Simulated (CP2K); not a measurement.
# Core excitations of propyne at the C K edge

The C K edge of one free molecule of propyne (C₃H₄), computed by linear-response time-dependent DFT in CP2K (PBE with 45 % exact exchange, aug-cc-pVTZ basis) at a relaxed geometry; the core level is corrected by the GW2X method. Each line is drawn as a Gaussian of 0.4 eV full width. Dashed lines mark the ionisation thresholds.

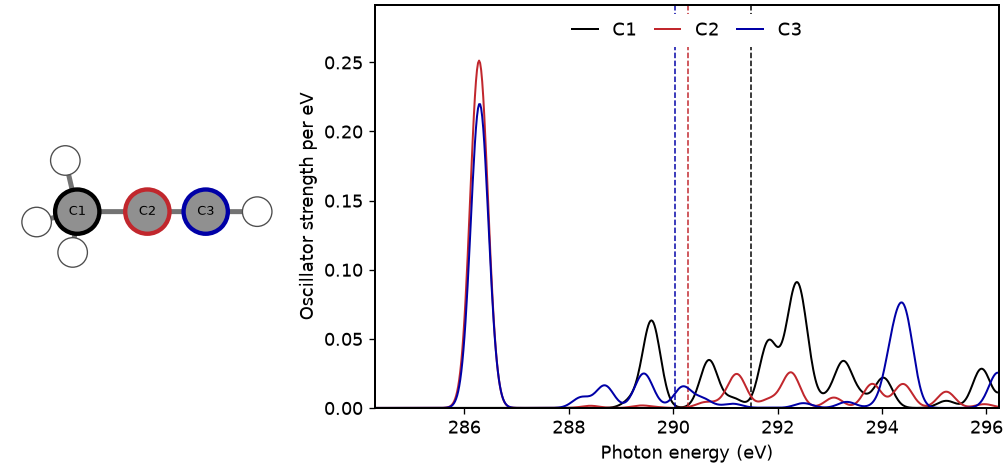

The first maxima lie at 286.3 eV for C2 (bonded to two C), 286.3 eV for C3 (bonded to C and H) and 289.6 eV for C1 (bonded to C and three H). The level of C1 is the deepest: its ionisation energy, 291.5 eV, exceeds that of C3 by 1.4 eV. Against measured spectra such C 1s lines come out up to 2.5 eV too high, by how much varies from molecule to molecule. Vibrations aren't included. Past the threshold the finite basis replaces the continuum by separate lines, which shouldn't be read one by one.

Cost of the run (CP2K, core-level spectrum, PBEh(45%), all-electron, C3H4, 7 atoms, basis aug-cc-pVTZ): 42 s of wall time on 2 threads of Arm Neoverse V1, shared host.
